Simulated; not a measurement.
# How much does H in Nb(100), 2x2 scatter?, part 3 of 3

Wanted: the reflection from a plane of defects, H in Nb(100), 2x2, and the resistivity it implies.

unnamed code; plane-wave DFT, PBE, PAW files; ballistic transport by layer matching (Landauer), zero bias; PAW set soft_1 (the session's first sound run).

So far, resistivity per at.% scaled from this dense plane, with the factor 3/4 for isotropic scattering (µΩ cm): step 3 (resistance at ideal sites) 0.476.

## Step 5: Transmission after relaxation, relaxed yes

The transmission is solved again on the relaxed atoms.

This step: plane-wave DFT, PBE, PAW files; ballistic transport by layer matching (Landauer), zero bias; PAW set soft_1.

File input.yaml:

```yaml
crystal:
  lattice:
    - [6.6126, 0.0, 0.0]
    - [0.0, 6.6126, 0.0]
    - [0.0, 0.0, 29.7567]
  atoms:
    - { symbol: Nb, position: [0.0, 0.0, 0.0277777778] }
    - { symbol: Nb, position: [0.0, 0.5, 0.0277777778] }
    - { symbol: Nb, position: [0.5, 0.0, 0.0277777778] }
    - { symbol: Nb, position: [0.5, 0.5, 0.0277777778] }
    - { symbol: Nb, position: [0.25, 0.25, 0.0833333333] }
    - { symbol: Nb, position: [0.25, 0.75, 0.0833333333] }
    - { symbol: Nb, position: [0.75, 0.25, 0.0833333333] }
    - { symbol: Nb, position: [0.75, 0.75, 0.0833333333] }
    - { symbol: Nb, position: [0.0, 0.0, 0.1388888889] }
    - { symbol: Nb, position: [0.0, 0.5, 0.1388888889] }
    - { symbol: Nb, position: [0.5, 0.0, 0.1388888889] }
    - { symbol: Nb, position: [0.5, 0.5, 0.1388888889] }
    - { symbol: Nb, position: [0.25, 0.25, 0.1944444444] }
    - { symbol: Nb, position: [0.25, 0.75, 0.1944444444] }
    - { symbol: Nb, position: [0.75, 0.25, 0.1944444444] }
    - { symbol: Nb, position: [0.75, 0.75, 0.1944444444] }
    - { symbol: Nb, position: [0.0, 0.0, 0.25] }
    - { symbol: Nb, position: [0.0, 0.5, 0.25] }
    - { symbol: Nb, position: [0.5, 0.0, 0.25] }
    - { symbol: Nb, position: [0.5, 0.5, 0.25] }
    - { symbol: Nb, position: [0.2498093764, 0.2498093764, 0.3050765165] }
    - { symbol: Nb, position: [0.2498093764, 0.7501906236, 0.3050765165] }
    - { symbol: Nb, position: [0.7501906236, 0.2498093764, 0.3050765165] }
    - { symbol: Nb, position: [0.7501906236, 0.7501906236, 0.3050765165] }
    - { symbol: Nb, position: [0.0, 0.0, 0.360932911] }
    - { symbol: Nb, position: [0.0, 0.5, 0.360470335] }
    - { symbol: Nb, position: [0.5, 0.0, 0.360470335] }
    - { symbol: Nb, position: [0.5, 0.5, 0.3593824199] }
    - { symbol: Nb, position: [0.2491652655, 0.2491652655, 0.4155938689] }
    - { symbol: Nb, position: [0.2491652655, 0.7508347345, 0.4155938689] }
    - { symbol: Nb, position: [0.7508347345, 0.2491652655, 0.4155938689] }
    - { symbol: Nb, position: [0.7508347345, 0.7508347345, 0.4155938689] }
    - { symbol: Nb, position: [0.0, 0.0, 0.4727152615] }
    - { symbol: Nb, position: [0.0, 0.5, 0.4720069549] }
    - { symbol: Nb, position: [0.5, 0.0, 0.4720069549] }
    - { symbol: Nb, position: [0.5, 0.5, 0.4660236303] }
    - { symbol: Nb, position: [0.2494244855, 0.2494244855, 0.5275855973] }
    - { symbol: Nb, position: [0.2494244855, 0.7505755145, 0.5275855973] }
    - { symbol: Nb, position: [0.7505755145, 0.2494244855, 0.5275855973] }
    - { symbol: Nb, position: [0.7505755145, 0.7505755145, 0.5275855973] }
    - { symbol: Nb, position: [0.0, 0.0, 0.5824526218] }
    - { symbol: Nb, position: [0.0, 0.5, 0.5831461345] }
    - { symbol: Nb, position: [0.5, 0.0, 0.5831461345] }
    - { symbol: Nb, position: [0.5, 0.5, 0.5891247633] }
    - { symbol: Nb, position: [0.2491696754, 0.2491696754, 0.6395980787] }
    - { symbol: Nb, position: [0.2491696754, 0.7508303246, 0.6395980787] }
    - { symbol: Nb, position: [0.7508303246, 0.2491696754, 0.6395980787] }
    - { symbol: Nb, position: [0.7508303246, 0.7508303246, 0.6395980787] }
    - { symbol: Nb, position: [0.0, 0.0, 0.6942967448] }
    - { symbol: Nb, position: [0.0, 0.5, 0.6947533443] }
    - { symbol: Nb, position: [0.5, 0.0, 0.6947533443] }
    - { symbol: Nb, position: [0.5, 0.5, 0.6958393092] }
    - { symbol: H, position: [0.5, 0.5, 0.5275740164] }
    - { symbol: Nb, position: [0.25, 0.25, 0.75] }
    - { symbol: Nb, position: [0.25, 0.75, 0.75] }
    - { symbol: Nb, position: [0.75, 0.25, 0.75] }
    - { symbol: Nb, position: [0.75, 0.75, 0.75] }
    - { symbol: Nb, position: [0.0, 0.0, 0.8055555556] }
    - { symbol: Nb, position: [0.0, 0.5, 0.8055555556] }
    - { symbol: Nb, position: [0.5, 0.0, 0.8055555556] }
    - { symbol: Nb, position: [0.5, 0.5, 0.8055555556] }
    - { symbol: Nb, position: [0.25, 0.25, 0.8611111111] }
    - { symbol: Nb, position: [0.25, 0.75, 0.8611111111] }
    - { symbol: Nb, position: [0.75, 0.25, 0.8611111111] }
    - { symbol: Nb, position: [0.75, 0.75, 0.8611111111] }
    - { symbol: Nb, position: [0.0, 0.0, 0.9166666667] }
    - { symbol: Nb, position: [0.0, 0.5, 0.9166666667] }
    - { symbol: Nb, position: [0.5, 0.0, 0.9166666667] }
    - { symbol: Nb, position: [0.5, 0.5, 0.9166666667] }
    - { symbol: Nb, position: [0.25, 0.25, 0.9722222222] }
    - { symbol: Nb, position: [0.25, 0.75, 0.9722222222] }
    - { symbol: Nb, position: [0.75, 0.25, 0.9722222222] }
    - { symbol: Nb, position: [0.75, 0.75, 0.9722222222] }
kpoints:
  mp_grid: { grid: [4, 4, 1] }
hamiltonian:
  xc: pbe
  pseudopotentials: { kind: paw, paw: { folder: soft_1 } }
scf:
  occupations: { method: fermi_dirac, width: 0.1 }
output:
  transmission: { leads: [[0, 4]], kmesh: [8, 8], e_range: [-0.05, 0.05], de: 0.05 }
  write_potential: true
  write_density: true
  volumetric_format: npy
```

Launch:

```sh
dft run input.yaml --threads 4 --pin off --max-ram 15360MiB --backend cpu --events-out ev --progress --plain --runs-dir out
```

Numbers of over 12 decimals in the logs are rounded to 6 here.

The log of the run:

```text
[...]
Crystal: 73 atoms, lattice volume = 1301.156 Å³
Basis set: ecut = 420 eV, 25467 PW (Γ)
Bands: 563, of which v1, the nominal top of the filled ones, is band 469 counted from 1 (468 counted from 0)
Symmetry: 8 space group operations
[...]
k-points: 6 of 16
[...]
SCF iter   1: F=—  HF=-327820.337936 eV  |F-HF|=—  |Δ(HF+E_count)|=         —  Δρ=8.05e-2  dr2=8.62e2  ethr=3.10e-3  ⟨swp⟩=6.3  Hψ=13801  notcnv=0  defer=2
[...]
SCF iter   9: F=-327784.462113 eV  HF=-327784.462113 eV  |F-HF|=1.31e-8  |Δ(HF+E_count)|=   1.66e-8  Δρ=4.99e-7  dr2=1.49e-8  ethr=1.07e-11  ⟨swp⟩=11.5  Hψ=9634  notcnv=0
SCF 1 converged in 9 iterations: F = -327784.462113 eV  dr2 = 1.49e-8
[...]
transmission: 90 of 825 steps passed
transmission: 165 of 825 steps passed
[...]
transmission: 825 of 825 steps passed
SCF converged after 9 iterations
Free energy (F): -327784.462113 eV
[...]
Internal energy: -327781.000657 eV  (E = F + TS)
E sigma→0 (E₀):  -327782.731385 eV
Entropy (-TS):   -3.461456 eV (-47.417 meV/atom)
Fermi energy:    17.750548 eV
[...]
--- Band table (eV; the first three rows and the last of 6) ---
  k-point 0: bands = [... 465 lower, 18.1925, 18.2225, 18.3738, 18.4014, 18.4014, 18.4184, 18.4278, 18.4278, ... 90 higher]
  k-point 1: bands = [... 465 lower, 18.0341, 18.0390, 18.0505, 18.0525, 18.0662, 18.0768, 18.0926, 18.1846, ... 90 higher]
  k-point 2: bands = [... 465 lower, 17.6675, 17.6827, 17.6915, 17.7007, 17.7011, 17.7139, 17.7155, 17.7510, ... 90 higher]
  k-point 5: bands = [... 465 lower, 17.1628, 17.1796, 17.1798, 17.1798, 17.1924, 17.1924, 17.1989, 17.2632, ... 90 higher]
--- Transmission ---
  basis      : 385 plane waves across, 55 finite elements along
  points     : 15, standing for a mesh of 8 x 8
[...]
channels       : 1.060938e1 a spin
[...]
junction   : crystal 0 to crystal 0, 0.96 to 29.06 Å
    transmission   : 9.194144e0 a spin
[...]
```

Wall time 14 min (4 threads of Arm Neoverse V1, shared host); peak memory 9.1 GiB; 48 min of CPU time.

Numbers from this step:

| Quantity | Value |
| --- | --- |
| free energy | -327784.4621 eV |
| energy at zero smearing | -327782.7314 eV |
| transmission per spin nearest the Fermi level | 9.194 |
| step of the lead's potential | 2.1 meV |

Per spin. The transmission, zone mean by energy, zero at the Fermi level:

```
energy (eV)  transmission, zone mean
    -0.0500                     9.74
     0.0000                     9.19
     0.0500                     8.91
```

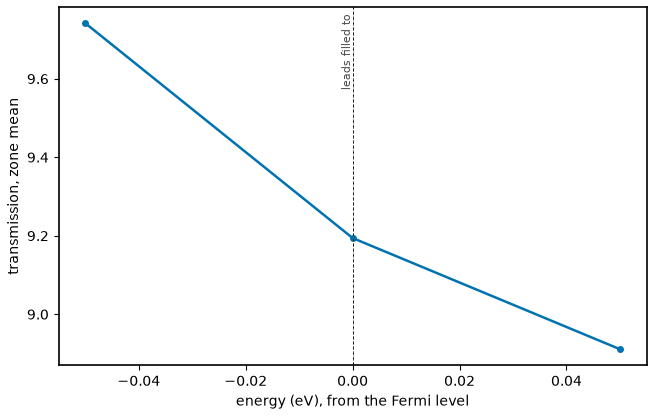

Transmission, zone mean against energy.

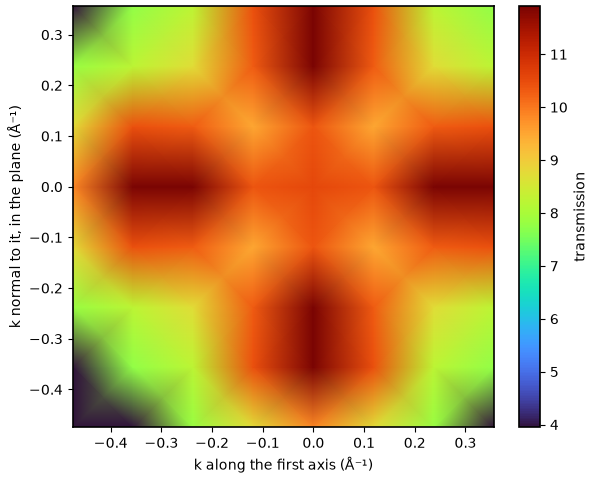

Transmission over k1 and k2. At 0.0000 eV from the Fermi level.

Over the solved energies the transmission per spin lies between 8.91 and 9.74, out of 10.7 channels of the lead on average (up to 11.4).

## Step 6: Resistance after relaxation

This step: plane-wave DFT, PBE, PAW files; ballistic transport by layer matching (Landauer), zero bias; area resistance of the defect plane and resistivity an atomic per cent; PAW set soft_1.

Numbers from this step:

```
area resistance                                                                                 : 0.08225 fΩ m²
T over the leads' mean channel count                                                            : 0.8647
resistivity per at.% scaled from this dense plane, with the factor 3/4 for isotropic scattering : 1.493 µΩ cm
```

Averaged over the energies near the Fermi level, 86.5 % of the channels pass, which makes 0.0823 fΩ m², against 0.0262 on ideal sites.

## Step 7: What came out

```yaml
share_of_channels_that_pass_rigid: 0.952
area_resistance_rigid: 0.0262 fΩ m²
resistivity_per_at_from_the_area_resistance_times_3_over_4_rigid: 0.476 µΩ cm
share_of_channels_that_pass_relaxed: 0.865
area_resistance_relaxed: 0.0823 fΩ m²
resistivity_per_at_from_the_area_resistance_times_3_over_4_relaxed: 1.49 µΩ cm
```

The plane of defects adds 0.082 fΩ m². Scaled to one atomic per cent that is 2.0 µΩ cm as it stands and 1.5 with the factor 3/4 for isotropic scattering on a spherical Fermi surface. These are rough estimates of the dilute value, not bounds. One H in each 2x2 cell reflects 14 % of the lead's channels. The relaxed cell differs by 214 % in resistance; between the two runs the lead's own channel count goes from 10.7 to 10.7, so the change comes from the moved atoms. The defects form a dense periodic sheet that scatters coherently, unlike a dilute random alloy. T and N are means over the solved energies nearest the Fermi level.

[Logs are printed without paths, hosts, clocks, repeated set-up lines and the standing remarks that a program may print on its own settings, such as how far it seeks lower states.]

[Hosts, paths, dates, database ids (printed as entryN), source tags and the programs' standing remarks are cut or masked in the printed files.]
